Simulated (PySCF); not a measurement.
**C$_{4}$H$_{6}$O$_{2}$: NMR shielding calculation**

- system: C$_{4}$H$_{6}$O$_{2}$, SMILES C=C1COCO1
- method: GIAO WP04/pcSseg-2 NMR shielding, non-relativistic, gas phase (PySCF 2.14.0)

The geometry comes from this level: PBE0-D3(BJ)/def2-SVP. Figures and captions count atoms from 1; the log counts them from 0 in places.

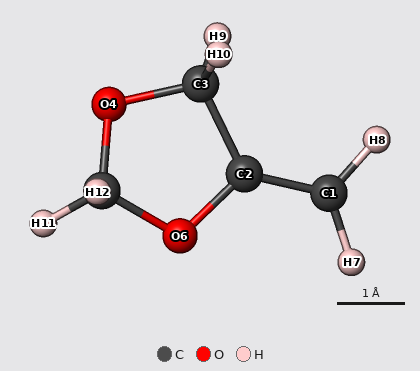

Fig. 1: The structure as given in the input (ball-and-stick view, seen at a tilt; atoms are numbered from 1 in the order of the input). Bond lengths as drawn: C–C 1.33 to 1.51 Å, C–H 1.09 to 1.11 Å and C–O 1.36 to 1.41 Å.

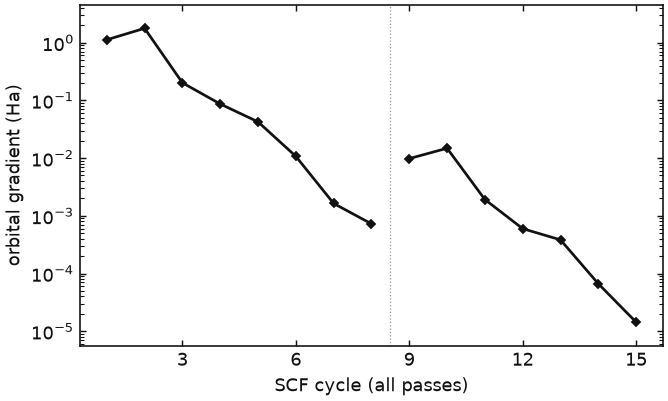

Fig. 2: Convergence of the self-consistent field: orbital gradient against the SCF cycle. The dotted line marks the change from a coarse to the final integration grid. The first 8 cycles use a coarse grid, the final grid takes over at cycle 9, and the field converges after 15 cycles in all.

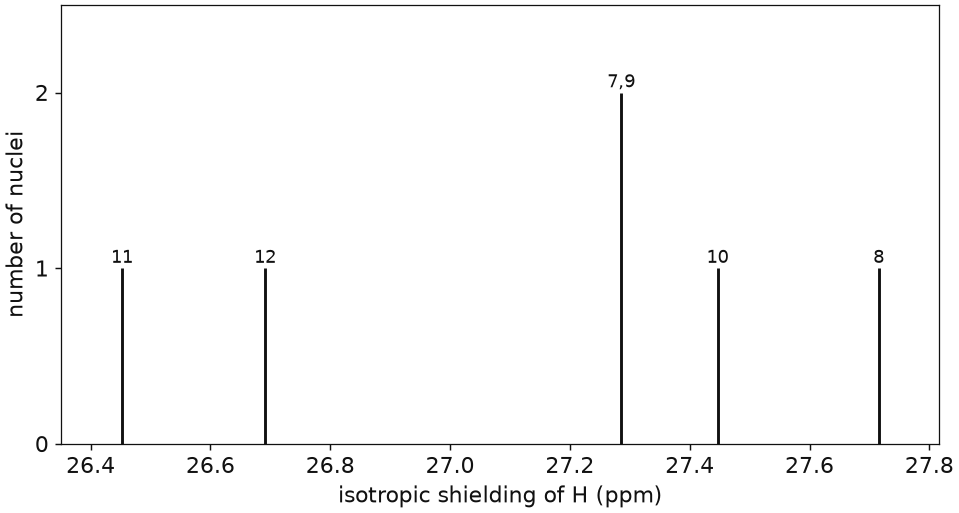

Fig. 3: Isotropic shieldings of the hydrogen nuclei in this fixed geometry, labelled by atom number; shielding grows to the right, so chemical shift grows to the left. The least shielded is H11 (26.5 ppm), the most shielded H8 (27.7 ppm).

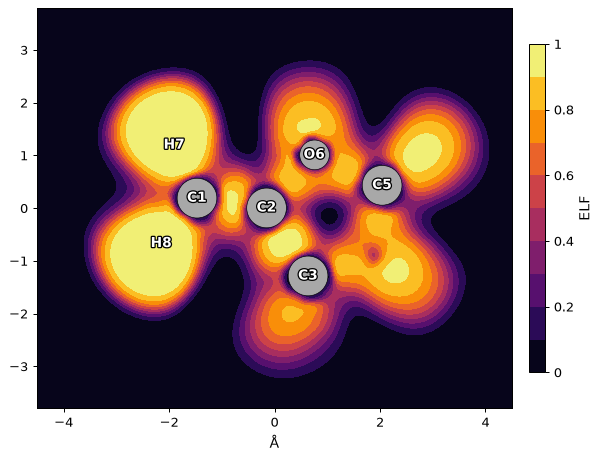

Fig. 4: Electron localisation function on the plane of atoms H7, C1 and H8. Grey discs, where drawn, cover atomic cores. The section cuts through C, O and H sites. C–C (1.33 Å): the ELF peaks at about 0.95 between the atoms (a multiple bond by its length, whose ELF region spreads away from the axis). C–H (1.09 Å): the ELF climbs to about 1 towards the hydrogen, as it does in any bond to H; a covalent bond by its length. C–O (1.41 Å): the ELF peaks at about 0.90 between the atoms, which marks a polar covalent bond.

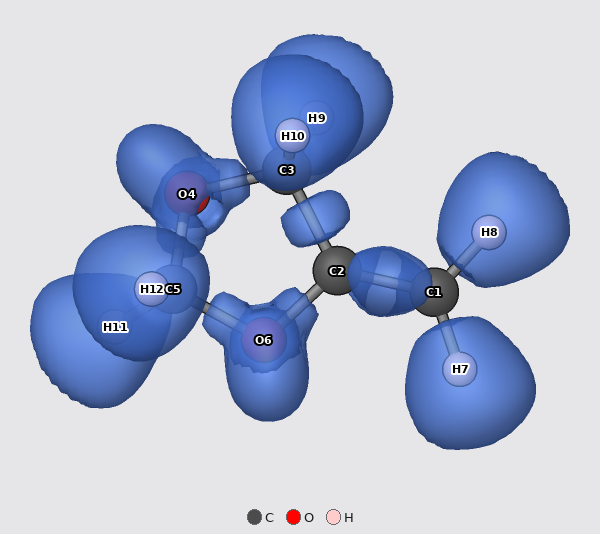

Fig. 5: Isosurface of the ELF at 0.75 (blue), seen at a tilt. Only the valence region is drawn (cores and ρ < 0.01 e/Å³ removed). Values along the shortest contacts: C–C (1.33 Å): the ELF peaks at about 0.95 between the atoms; a double or triple bond.

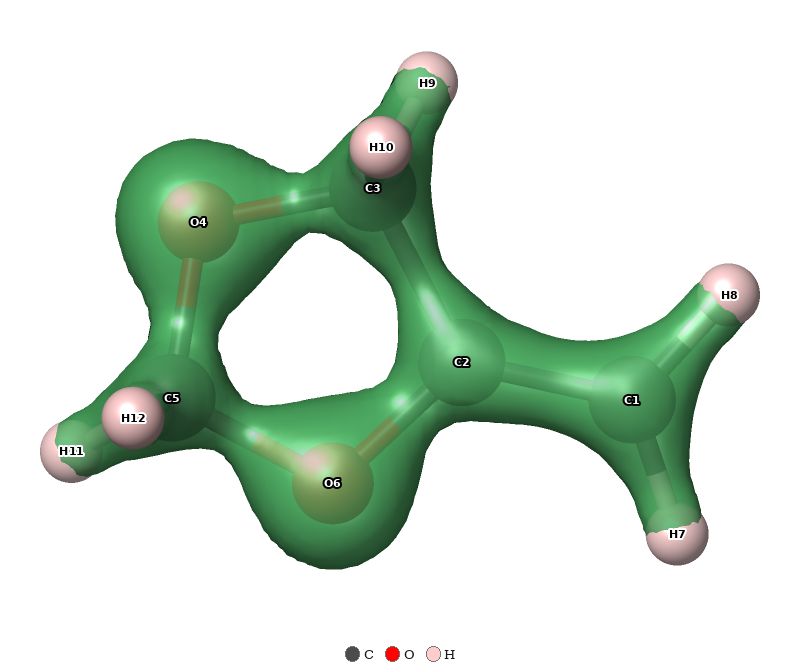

Fig. 6: Isosurface of the electron density at 1.5 e/Å³ (green), seen face on. At this value the surface is in one piece. On the grid the lowest density along these lines, outside the cores, is 2.4 e/Å³ (C–C, 1.33 Å), 2 e/Å³ (C–O, 1.36 Å), 2 e/Å³ (C–H, 1.09 Å) and 1.8 e/Å³ (C–O, 1.41 Å).

The input that produced these results follows, with the program's output.

Input file:
```
{"job": {"xc": "WP04", "basis": "pcSseg-2", "kind": "nmr", "pop": true}, "charge": 0, "multiplicity": 1}
C      1.846268    -0.705853    -0.270713
C      0.581003    -0.293699    -0.200135
C      0.037060     1.100858     0.005863
O     -1.315259     0.971293    -0.362466
C     -1.648730    -0.341750    -0.067189
O     -0.493536    -1.115202    -0.305091
H      2.084747    -1.762097    -0.398362
H      2.658666     0.017810    -0.205974
H      0.519639     1.856004    -0.629505
H      0.141135     1.410182     1.065822
H     -2.460456    -0.677765    -0.728590
H     -1.949338    -0.460467     0.996353
```

The first line tells a small driver script what to run in PySCF; the rest is the geometry in Å.

Command:
```bash
OMP_NUM_THREADS=1 python <driver script> task.json out
```

Output:
```
coarse grid: 10240 points
cycle   1  E = -313.1320464792  dE =  9.516e-01  |g| = 1.124e+00  |ddm| = 2.248e+00
cycle   2  E = -312.7728948701  dE =  3.592e-01  |g| = 1.774e+00  |ddm| = 2.037e+00
cycle   3  E = -313.3392881518  dE = -5.664e-01  |g| = 2.020e-01  |ddm| = 1.546e+00
cycle   4  E = -313.3460178533  dE = -6.730e-03  |g| = 8.675e-02  |ddm| = 1.634e-01
cycle   5  E = -313.3474808899  dE = -1.463e-03  |g| = 4.251e-02  |ddm| = 7.568e-02
cycle   6  E = -313.3479036541  dE = -4.228e-04  |g| = 1.074e-02  |ddm| = 3.277e-02
cycle   7  E = -313.3479278644  dE = -2.421e-05  |g| = 1.639e-03  |ddm| = 7.421e-03
cycle   8  E = -313.3479283952  dE = -5.308e-07  |g| = 7.256e-04  |ddm| = 1.566e-03
final grid: 99480 points
cycle   9  E = -313.3506788333  dE = -1.668e-04  |g| = 9.811e-03  |ddm| = 6.208e-02
cycle  10  E = -313.3506570619  dE =  2.177e-05  |g| = 1.481e-02  |ddm| = 1.341e-02
cycle  11  E = -313.3506974333  dE = -4.037e-05  |g| = 1.917e-03  |ddm| = 8.188e-03
cycle  12  E = -313.3506980948  dE = -6.615e-07  |g| = 5.991e-04  |ddm| = 1.653e-03
cycle  13  E = -313.3506981373  dE = -4.254e-08  |g| = 3.832e-04  |ddm| = 5.547e-04
cycle  14  E = -313.3506981697  dE = -3.243e-08  |g| = 6.657e-05  |ddm| = 2.595e-04
cycle  15  E = -313.3506981707  dE = -9.848e-10  |g| = 1.437e-05  |ddm| = 4.916e-05
converged SCF energy = -313.3506981707

GIAO shielding tensors (ppm)
atom      isotropic    diamagn.    paramagn.     s11        s22        s33       span
  0 C       87.590     254.982    -167.392     -5.791    110.430    158.132    163.923
  1 C        2.797     253.984    -251.186   -100.579     36.405     72.567    173.146
  2 C       98.676     243.980    -145.304     66.834     84.196    144.998     78.164
  3 O      244.781     388.000    -143.220    161.795    260.752    311.796    150.001
  4 C       67.971     240.115    -172.145     31.166     70.846    101.901     70.735
  5 O      152.769     391.667    -238.898     76.710    147.649    233.947    157.238
  6 H       27.275      31.234      -3.959     25.064     25.412     31.350      6.286
  7 H       27.715      31.338      -3.623     25.745     26.253     31.148      5.403
  8 H       27.296      29.485      -2.189     24.052     26.692     31.144      7.092
  9 H       27.446      30.459      -3.012     23.362     27.022     31.955      8.592
 10 H       26.452      27.956      -1.504     22.956     25.504     30.897      7.941
 11 H       26.691      29.644      -2.953     22.394     26.064     31.616      9.222
```

Results in brief:

```tsv
quantity	value
outcome	converged
total energy	−313.350698 hartree
HOMO	−7.77 eV
LUMO	−1.61 eV
dipole moment	1.06 D
isotropic shielding, C	2.8 to 98.7 ppm
isotropic shielding, O	152.8 to 244.8 ppm
isotropic shielding, H	26.5 to 27.7 ppm
hardware	1 CPU thread, shared host
wall time	98 s
peak memory	1.3 GiB
```

Hardware: one thread of AMD EPYC. The machine was shared with other jobs.
